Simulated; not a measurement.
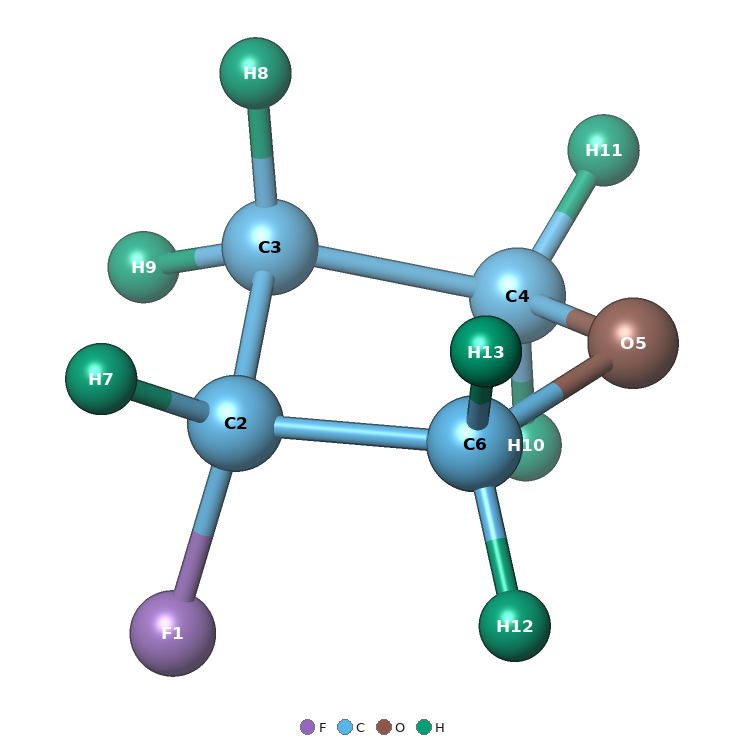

Distant atoms are faded towards the background colour. Computed geometry: PBE0-D4/def2-TZVP optimisation.

**How is the 5-membered ring C2–C3–C4–O5–C6 puckered?**

It is between envelope and twist. The Cremer–Pople amplitude Q is 0.37 Å.

**Give the torsion angles round the ring, beginning with the bond from its second to its third atom.**

−39°, 30°, −9°, −15°, 32°.

Timing: a run of the PBE0-D4/def2-TZVP relaxation behind this (13 atoms in its input) took 47 s (wall time) on 4 threads of AMD EPYC 7R43. The host was shared with other jobs. The program was a development build.
